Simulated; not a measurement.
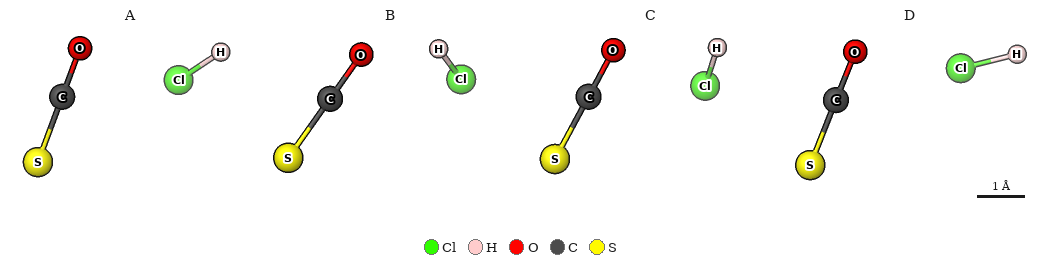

4 geometries from one relaxation of CHClOS (coarse preliminary run), in shuffled order. The picture is a ball-and-stick view, seen at a tilt.

These are results of RKS PBE-D4/def2-SVP, not measurements. (force threshold 0.03 eV/Å; at most 250 steps)

Put them in the order of the run, from the start to the converged end.

Answer. D, A, C, B. They are steps 0, 5, 12, 23, at +13.1 kJ/mol, +4.55 kJ/mol, +2.01 kJ/mol relative to the last. The largest move after the best rigid fit is that of the H atom, 1.39 Å. Largest moves by element: H 1.39 Å, O 0.61 Å, Cl 0.53 Å, C 0.33 Å, S 0.16 Å. Near-neighbour distances that change, for instance: C–S 1.540 → 1.570 Å, Cl–H 1.275 → 1.299 Å, C–O 1.154 → 1.177 Å. Over 19 accepted moves (23 points after the start) the energy falls by 13.1 kJ/mol. The largest force component goes from 1.7 to 0.0093 eV/Å. The line search rejected the trial steps at points 3, 7, 11, 15 of the run, counted from 0.

Limits of the set-up: the start holds two separate molecules, 3.4 Å apart at their closest, whose relative position is a soft coordinate.

The run behind this (5 atoms in its input) took 27 s (wall time) on 2 threads of Arm Neoverse V1. Command: `dft run in.yaml --threads 2 --pin off --events-out ev --progress --plain --max-ram 5222MiB`. The host was shared with other jobs. The program was a development build.
